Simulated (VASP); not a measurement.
# ZrB2: structure and properties in VASP, part 2 of 5

Aim: relax ZrB2, then compute properties on the relaxed cell. The start is a cell from a database of measured crystal structures.

VASP 6.6.1, plane waves and PAW; the level of theory is named at each step.

Still holding for the runs below: The k-mesh is coarse for a metal.

So far. Step 2 (Relaxing cell and atoms (PBEsol)): It ends with forces that vanish by symmetry and a pressure of 0.08 GPa. The volume lies -1.6 % from that of the database's start, which holds the thermal and zero-point expansion of its experiment. Step 3 (Second relaxation): It ends with forces that vanish by symmetry and a pressure of 0.05 GPa. The volume moved by under 0.01 %: the run met its threshold at the first step. The relaxed cell has a = 3.156, c = 3.509 Å (conventional setting).

### 4. Single point with fields (PBEsol)

Level of this step: PBEsol; plane waves and PAW (Zr_sv, B) (VASP).

A single point on the relaxed cell gives a clean self-consistent state, with density, ELF and potential written out.

File INCAR:

```
SYSTEM = ZrB2
PREC = Accurate
ENCUT = 420
EDIFF = 1E-06
NELM = 100
ISMEAR = 0
SIGMA = 0.05
LREAL = .FALSE.
ALGO = Normal
GGA = PS
NBANDS = 15
LASPH = .TRUE.
LORBIT = 11
LWAVE = .FALSE.
LCHARG = .TRUE.
ISIF = 2
LELF = .TRUE.
LVHAR = .TRUE.
```

File POSCAR:

```
ZrB2
1.0
    3.1560508710      0.0000000000      0.0000000000
   -1.5780254355      2.7332202300      0.0000000000
    0.0000000000      0.0000000000      3.5085785145
Zr B
1 2
Direct
    0.0000000000      0.0000000000      0.0000000000
    0.3333333333      0.6666666667      0.5000000000
    0.6666666667      0.3333333333      0.5000000000
```

File KPOINTS:

```
Automatic mesh
0
Gamma
8 8 6
0 0 0
```

Potentials, in the order of the species: Zr_sv and B (PBE family, release 64).

The run is started by

```sh
$ mpirun -np 2 vasp_std
```

Log:

```text
[banner, memory and clock lines left out]
running    2 mpi-ranks, on    1 nodes
 distrk:  each k-point on    2 cores,    1 groups
 distr:  one band on    1 cores,    2 groups

 POSCAR found type information on POSCAR ZrB
 POSCAR found :  2 types and       3 ions
 [... a notice as in an earlier step ...]

 LDA part: xc-table for (Slater+PW92), standard interpolation
|                                                                             |
|           W    W    AA    RRRRR   N    N  II  N    N   GGGG   !!!           |
|           W    W   A  A   R    R  NN   N  II  NN   N  G    G  !!!           |
|           W    W  A    A  R    R  N N  N  II  N N  N  G       !!!           |
|           W WW W  AAAAAA  RRRRR   N  N N  II  N  N N  G  GGG   !            |
|           WW  WW  A    A  R   R   N   NN  II  N   NN  G    G                |
|           W    W  A    A  R    R  N    N  II  N    N   GGGG   !!!           |
|                                                                             |
|     The number of bands has been changed from the values supplied in        |
|     The orbitals not found in the WAVECAR file will be initialized with     |
|     random numbers, which is usually adequate. For correlated               |
|     calculations, however, you should redo the groundstate calculation.     |
|     I found NBANDS = 15. Now, NBANDS = 16.                                  |
|                                                                             |

 POSCAR, INCAR and KPOINTS ok, starting setup
 FFT: planning ... GRIDC
 FFT: planning ... GRID_SOFT
 FFT: planning ... GRID
 WAVECAR not read
 entering main loop
       N       E                     dE             d eps       ncg     rms          rms(c)
DAV:   1     0.848505098682E+02    0.84851E+02   -0.85860E+03  1280   0.953E+02
DAV:   2    -0.255262149234E+02   -0.11038E+03   -0.10644E+03  1688   0.264E+02
DAV:   3    -0.289318810129E+02   -0.34057E+01   -0.33916E+01  1888   0.398E+01
DAV:   4    -0.289754325263E+02   -0.43552E-01   -0.43547E-01  1624   0.431E+00
DAV:   5    -0.289766380160E+02   -0.12055E-02   -0.12055E-02  1880   0.440E-01    0.230E+01
DAV:   6    -0.264552567057E+02    0.25214E+01   -0.54636E+00  1632   0.158E+01    0.950E+00
DAV:   7    -0.264032795762E+02    0.51977E-01   -0.58182E-01  1720   0.480E+00    0.344E+00
DAV:   8    -0.264030366821E+02    0.24289E-03   -0.91180E-02  1512   0.236E+00    0.389E-01
DAV:   9    -0.264002063702E+02    0.28303E-02   -0.15071E-02  1528   0.901E-01    0.198E-01
DAV:  10    -0.263999208035E+02    0.28557E-03   -0.15483E-03  1496   0.363E-01    0.363E-02
DAV:  11    -0.263999240520E+02   -0.32485E-05   -0.49646E-05  1648   0.644E-02    0.105E-02
DAV:  12    -0.263999222784E+02    0.17735E-05   -0.31903E-06  1560   0.159E-02    0.659E-03
DAV:  13    -0.263999219956E+02    0.28280E-06   -0.41047E-07   864   0.613E-03
   1 F= -.26399922E+02 E0= -.26399559E+02  d E =-.726062E-03
```

Elapsed: 6.2 s, on 2 MPI ranks of AMD EPYC 9R45, shared host; peak memory 0.21 GiB.

Parts of OUTCAR (step 4):

```text
The static configuration has the point symmetry D_6h.

 Found     40 irreducible k-points:

   k-points           NKPTS =     40   k-points in BZ     NKDIM =     40   number of bands    NBANDS=     16

   NELECT =      18.0000    total number of electrons

 E-fermi :  10.7953

 k-point     1 :       0.0000    0.0000    0.0000
  band No.  band energies     occupation
    ...
      5      -2.1649      2.00000
      6       7.9320      2.00000
      7       7.9320      2.00000
      8       7.9532      2.00000
      9       8.3101      2.00000
     10      14.0686      0.00000
     11      14.0686      0.00000
     12      14.9018      0.00000
     13      14.9018      0.00000
     14      15.5851      0.00000
    ...

 k-point     2 :       0.1250   -0.0000    0.0000
  band No.  band energies     occupation
    ...
      5      -1.8503      2.00000
      6       7.0922      2.00000
      7       7.9398      2.00000
      8       7.9698      2.00000
      9       8.2348      2.00000
     10      13.5173      0.00000
     11      13.8760      0.00000
     12      14.1190      0.00000
     13      14.5081      0.00000
     14      16.6765      0.00000
    ...

  Total        0.0114058      0.0114058      0.0080285      0.0000000      0.0000000     -0.0000000
  in kB        0.6037902      0.6037902      0.4250079      0.0000000      0.0000000     -0.0000000
  external PRESSURE =       0.5441961 kB  Pullay stress =       0.0000000 kB

 POSITION                                       TOTAL-FORCE (eV/Angst)
 -----------------------------------------------------------------------------------
      0.00000      0.00000      0.00000        -0.000000      0.000000      0.000000
     -0.00000      1.82215      1.75429         0.000000     -0.000000      0.000000
      1.57803      0.91107      1.75429        -0.000000      0.000000      0.000000
 -----------------------------------------------------------------------------------
    total drift:                               -0.000000      0.000000      0.000000

  FREE ENERGIE OF THE ION-ELECTRON SYSTEM (eV)
  ---------------------------------------------------
  free  energy   TOTEN  =       -26.3999219956 eV

  energy  without entropy=      -26.3991959338  energy(sigma->0) =      -26.39955896

[... 10 parts as in an earlier step ...]

[... 3 further parts left out ...]
```

This step gave:

* SCF cycles: 13
* bands: 16
* pressure: 0.05442 GPa

Valence electrons inside each PAW sphere by angular momentum. Sphere charges, by row:

| atom | s (e) | p (e) | d (e) | tot (e) |
| --- | --- | --- | --- | --- |
| Zr1 | 2.173 | 6.032 | 1.805 | 10.01 |
| B2 | 0.665 | 1.248 | 0 | 1.913 |
| B3 | 0.665 | 1.248 | 0 | 1.913 |

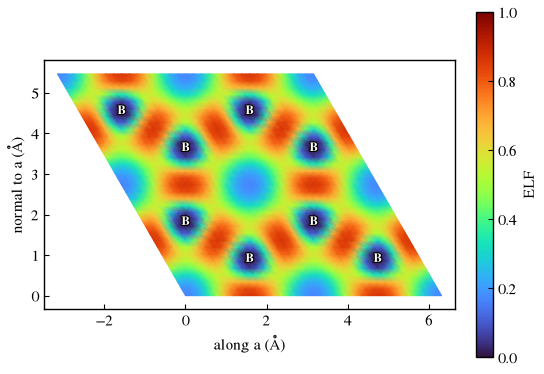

ELF in the ab plane at fractional z = 0.500, with atoms of B within 0.2 Å of it. It is the smooth field of the valence electrons, not physical close to the nuclei.

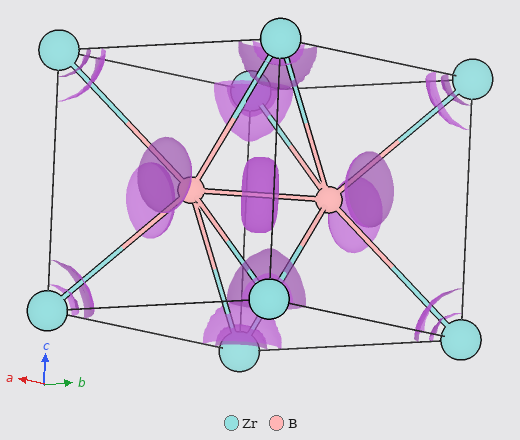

Surface of ELF = 0.79.

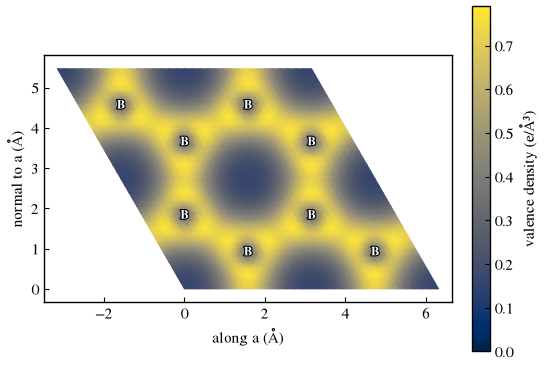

Valence density in the ab plane at fractional z = 0.500, with atoms of B within 0.2 Å of it. It is the smooth field of the valence electrons, not physical close to the nuclei.

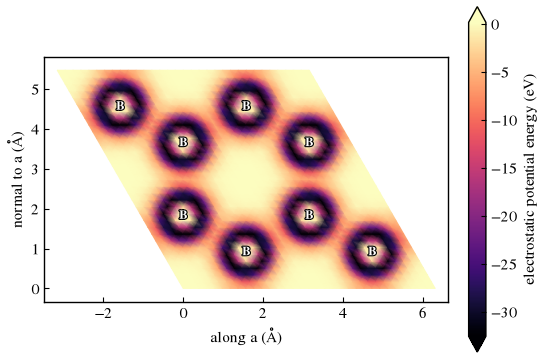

Electrostatic potential energy in the ab plane at fractional z = 0.500, with atoms of B within 0.2 Å of it. With pseudopotentials it is smooth inside the atoms' cores, unlike the true potential.

In this run the pressure is 0.05 GPa, small enough to go on.

### 5. Bands along the symmetry lines (PBEsol)

Levels along the symmetry lines show where the bands peak and cross; KPOINTS_OPT computes them in the converged potential.

File INCAR:

```
SYSTEM = ZrB2
PREC = Accurate
ENCUT = 420
EDIFF = 1E-06
NELM = 100
ISMEAR = 0
SIGMA = 0.05
LREAL = .FALSE.
ALGO = Normal
GGA = PS
NBANDS = 22
LASPH = .TRUE.
LORBIT = 11
LWAVE = .FALSE.
LCHARG = .FALSE.
KPAR = 2
```

POSCAR is that of step 4.

KPOINTS is that of step 4.

File KPOINTS_OPT:

```
Line mode
16
Line-mode
Reciprocal
  0.00000000   0.00000000   0.00000000 GAMMA
  0.50000000   0.00000000   0.00000000 M

  0.50000000   0.00000000   0.00000000 M
  0.33333333   0.33333333   0.00000000 K

  0.33333333   0.33333333   0.00000000 K
  0.00000000   0.00000000   0.00000000 GAMMA

  0.00000000   0.00000000   0.00000000 GAMMA
  0.00000000   0.00000000   0.50000000 A

  0.00000000   0.00000000   0.50000000 A
  0.50000000   0.00000000   0.50000000 L

  0.50000000   0.00000000   0.50000000 L
  0.33333333   0.33333333   0.50000000 H

  0.33333333   0.33333333   0.50000000 H
  0.00000000   0.00000000   0.50000000 A

  0.50000000   0.00000000   0.50000000 L
  0.50000000   0.00000000   0.00000000 M

  0.33333333   0.33333333   0.00000000 K
  0.33333333   0.33333333   0.50000000 H
```

The run is started by

```sh
$ mpirun -np 2 vasp_std
```

Log:

```text
[... set-up lines as in an earlier step ...]
 entering main loop
       N       E                     dE             d eps       ncg     rms          rms(c)
DAV:   1     0.859321275430E+02    0.85932E+02   -0.81560E+03  1760   0.699E+02
DAV:   2    -0.256830531327E+02   -0.11162E+03   -0.10676E+03  2150   0.218E+02
DAV:   3    -0.289281093449E+02   -0.32451E+01   -0.32117E+01  2352   0.315E+01
DAV:   4    -0.289755647937E+02   -0.47455E-01   -0.47426E-01  2010   0.327E+00
DAV:   5    -0.289766149497E+02   -0.10502E-02   -0.10501E-02  2264   0.345E-01    0.230E+01
DAV:   6    -0.264666340394E+02    0.25100E+01   -0.33518E+00  2044   0.115E+01    0.937E+00
DAV:   7    -0.264043689294E+02    0.62265E-01   -0.31036E-01  2236   0.313E+00    0.359E+00
DAV:   8    -0.264018431876E+02    0.25257E-02   -0.53673E-02  2062   0.151E+00    0.233E-01
DAV:   9    -0.263999210273E+02    0.19222E-02   -0.35947E-03  2008   0.417E-01    0.990E-02
DAV:  10    -0.263999315924E+02   -0.10565E-04   -0.31479E-04  2066   0.132E-01    0.389E-02
DAV:  11    -0.263999230160E+02    0.85764E-05   -0.19604E-05  2102   0.338E-02    0.790E-03
DAV:  12    -0.263999219375E+02    0.10785E-05   -0.19913E-06  2024   0.917E-03    0.222E-03
DAV:  13    -0.263999219350E+02    0.24868E-08   -0.11511E-07  1090   0.276E-03
   1 F= -.26399922E+02 E0= -.26399559E+02  d E =-.726066E-03
 Start KPOINTS_OPT (optional k-point list driver)
k-point batch [1-40\144]
       N       E                     dE             ncg
DAV:   1    -0.778014484135E+02   -0.19509E+05     1776
DAV:   2    -0.456535355489E+04   -0.44876E+04     2180
DAV:   3    -0.469475652318E+04   -0.12940E+03     2382
DAV:   4    -0.469686361441E+04   -0.21071E+01     2036
DAV:   5    -0.469689510414E+04   -0.31490E-01     2144
DAV:   6    -0.469689592908E+04   -0.82495E-03     2004
DAV:   7    -0.469689595149E+04   -0.22404E-04     1906
DAV:   8    -0.469689595217E+04   -0.68389E-06     1308
[...]
k-point batch [121-144\144]
       N       E                     dE             ncg
DAV:   1     0.822760491141E+04   -0.16452E+05     1064
DAV:   2     0.554231249499E+04   -0.26853E+04     1318
DAV:   3     0.547223427923E+04   -0.70078E+02     1434
DAV:   4     0.547111338098E+04   -0.11209E+01     1302
DAV:   5     0.547109980057E+04   -0.13580E-01     1348
DAV:   6     0.547109945293E+04   -0.34764E-03     1264
DAV:   7     0.547109944476E+04   -0.81667E-05     1184
DAV:   8     0.547109944451E+04   -0.25600E-06      840
```

Run time: 18 s. Hardware: 2 MPI ranks; peak memory 0.27 GiB; 35 s of CPU time.

From OUTCAR (step 5):

```text
   k-points           NKPTS =     40   k-points in BZ     NKDIM =     40   number of bands    NBANDS=     22

   NELECT =      18.0000    total number of electrons

 E-fermi :  10.7953

 k-point     1 :       0.0000    0.0000    0.0000
  band No.  band energies     occupation
    ...
      5      -2.1649      2.00000
      6       7.9320      2.00000
      7       7.9320      2.00000
      8       7.9532      2.00000
      9       8.3101      2.00000
     10      14.0686      0.00000
     11      14.0686      0.00000
     12      14.9019      0.00000
     13      14.9019      0.00000
     14      15.5851      0.00000
    ...

  Total        0.0113903      0.0113903      0.0080606      0.0000000     -0.0000000     -0.0000000
  in kB        0.6029706      0.6029706      0.4267074      0.0000000     -0.0000000     -0.0000000
  external PRESSURE =       0.5442162 kB  Pullay stress =       0.0000000 kB

 POSITION                                       TOTAL-FORCE (eV/Angst)
 -----------------------------------------------------------------------------------
      0.00000      0.00000      0.00000         0.000000      0.000000      0.000000
     -0.00000      1.82215      1.75429        -0.000000      0.000000      0.000000
      1.57803      0.91107      1.75429         0.000000      0.000000      0.000000
 -----------------------------------------------------------------------------------
    total drift:                               -0.000000      0.000000      0.000000

  FREE ENERGIE OF THE ION-ELECTRON SYSTEM (eV)
  ---------------------------------------------------
  free  energy   TOTEN  =       -26.3999219350 eV

  energy  without entropy=      -26.3991958690  energy(sigma->0) =      -26.39955890

[... 8 parts as in an earlier step ...]

[... 8 further parts left out ...]
```

Numbers from this step:

* bands: 22

Electronic bands along the path, in eV, zero at the Fermi level; # counts the bands kept:

| point | #2 | #3 | #4 | #5 | #6 | #7 | #8 | #9 |
| --- | --- | --- | --- | --- | --- | --- | --- | --- |
| Γ | -2.86 | -2.86 | -2.84 | -2.49 | 3.27 | 3.27 | 4.11 | 4.11 |
| M | -8.65 | -4.13 | -3.25 | -2.95 | 2.10 | 2.15 | 4.84 | 4.94 |
| K | -7.94 | -7.19 | -2.67 | -2.67 | 1.40 | 1.40 | 2.99 | 8.51 |
| Γ | -2.86 | -2.86 | -2.84 | -2.49 | 3.27 | 3.27 | 4.11 | 4.11 |
| A | -7.21 | -1.15 | -1.15 | 0.10 | 0.10 | 0.59 | 0.59 | 1.71 |
| L | -7.16 | -4.87 | -4.39 | -2.14 | 3.65 | 3.97 | 5.23 | 6.26 |
| H | -8.98 | -5.12 | -2.87 | -2.87 | 4.00 | 6.03 | 6.03 | 6.54 |
| A | -7.21 | -1.15 | -1.15 | 0.10 | 0.10 | 0.59 | 0.59 | 1.71 |
| jump to L | -7.16 | -4.87 | -4.39 | -2.14 | 3.65 | 3.97 | 5.23 | 6.26 |
| M | -8.65 | -4.13 | -3.25 | -2.95 | 2.10 | 2.15 | 4.84 | 4.94 |
| jump to K | -7.94 | -7.19 | -2.67 | -2.67 | 1.40 | 1.40 | 2.99 | 8.51 |
| H | -8.98 | -5.12 | -2.87 | -2.87 | 4.00 | 6.03 | 6.03 | 6.54 |

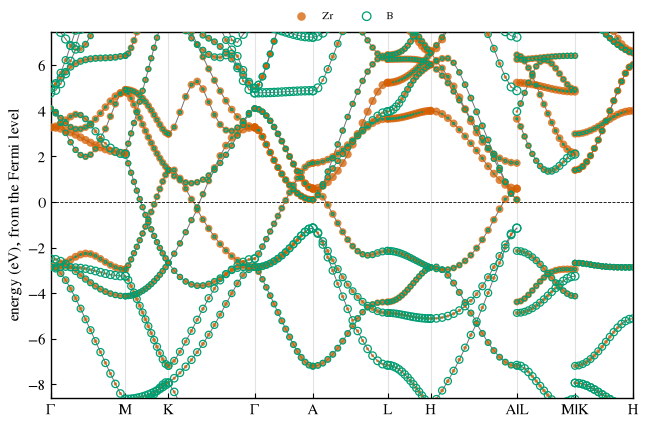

Electronic bands along the path; dots are coloured as in the legend, and their area grows with the weight.

There is no gap at this level.

Of the bands kept, 2 cross the Fermi level on this path.

(Continued in part 3 of 5.)

[Lines on the potential files, build, host, timing and source positions are cut from VASP's logs without a mark.]

[Logs are printed without paths, hosts, clocks, repeated set-up lines and the standing remarks that a program may print on its own settings, such as how far it seeks lower states.]

[Hosts, paths, dates, database ids (printed as entryN), source tags and the programs' standing remarks are cut or masked in the printed files.]

[A measured line is paired with the nearest computed mode of its activity, which favours agreement.]

[In band tables of VASP the shares of atoms and orbitals are scaled to a sum of 1 inside the atoms' spheres.]
